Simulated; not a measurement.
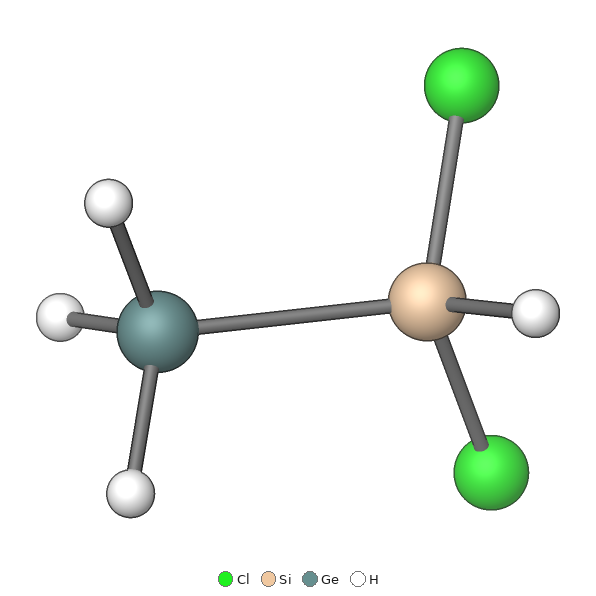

Ball-and-stick drawing of a structure. Every bond is drawn as one stick, whatever its order.

The computed structure is the end point of a PBE0-D4/def2-TZVP optimisation.

What is the molecular formula?

Answer. Cl2GeH4Si, 8 atoms: 2 chlorine, 1 germanium, 4 hydrogen and 1 silicon.

How many atoms are distinct by symmetry?

Answer. 6: 2 Cl, 1 Si, 1 Ge, 1 H, 2 H, 1 H.

Which point group does it belong to?

Answer. Cs.

How many bonds of each kind are drawn?

Answer. 3 Ge–H, 2 Cl–Si, 1 Ge–Si, 1 Si–H.

More results for the same structure follow; atom numbers are the same in all pictures, views and colours differ.

**Geometry**

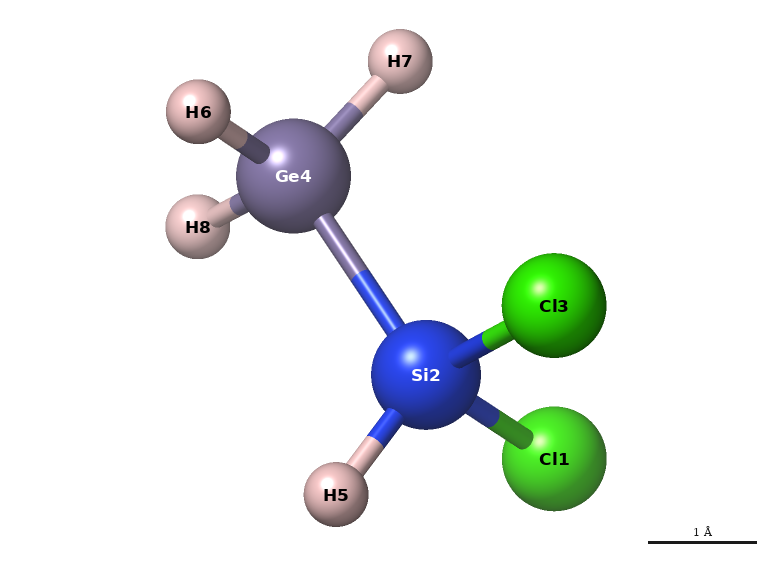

Numbered structure.

Describe the coordination of atom 2.

Answer. Si2 has 4 neighbours (Cl1 at 2.05, Cl3 at 2.05, Ge4 at 2.38, H5 at 1.48 Å); the arrangement is tetrahedral.

What is the geometry at Ge4?

Answer. Ge4 has 4 neighbours (Si2 at 2.38, H6 at 1.54, H7 at 1.53, H8 at 1.54 Å); the arrangement is tetrahedral.

**Vibrations**

Harmonic vibrations computed with RKS PBE0-D4/def2-TZVP at a stationary point of the same level.

List the wavenumbers.

Answer. 18 modes: 82, 96, 126, 190, 332, 457, 473, 536, 581, 744, 780, 806, 877, 877, 2155, 2165, 2172, 2241 cm⁻¹.

**Electronic properties**

Properties computed with RKS CAM-B3LYP-D4/def2-TZVPP.

Give the dispersion correction at this level.

Answer. −20.9 kJ/mol.

What is the HOMO–LUMO gap?

Answer. 10.20 eV.

Estimate the HOMO energy (Kohn–Sham orbital).

Answer. −9.48 eV.

**Charges**

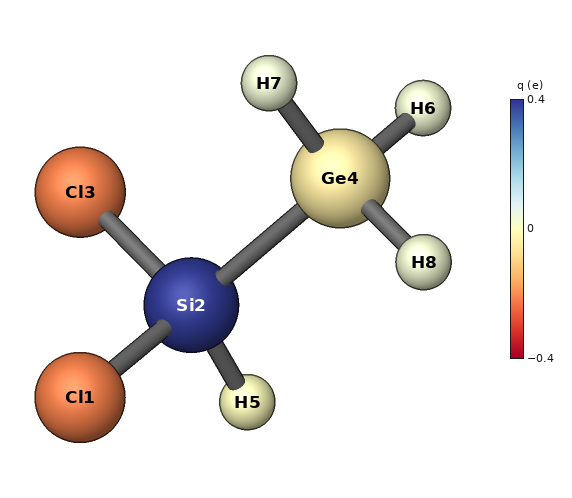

Atoms are coloured by their Mulliken charges. Method: RKS PBE0-D4/def2-TZVP.

Which atom carries the highest charge (most positive or least negative)?

Answer. Si2 (0.39 e).

And the lowest?

Answer. Cl1, Cl3 (−0.22 e).

List the Mulliken charges.

```
atom  value (e)
 Cl1      −0.22
 Si2       0.39
 Cl3      −0.22
 Ge4      −0.05
  H5       0.00
  H6       0.03
  H7       0.03
  H8       0.03
```

Mulliken values depend strongly on the basis set and can even reverse the polarity of a bond.

Wall time of the runs with 8 atoms in the input: CAM-B3LYP-D4/def2-TZVPP single point, 3.9 s; PBE0-D4/def2-TZVP relaxation, 17 s; PBE0-D4/def2-TZVP vibrational analysis, 1.8 min. They ran on 4 threads of Intel Xeon at 2.8 GHz. Launch command: `dft run in.yaml --threads 4 --pin off --events-out ev --progress --plain --max-ram 10444MiB`. Each time covers all that its run computed. The hosts were shared, and the program was a development build.
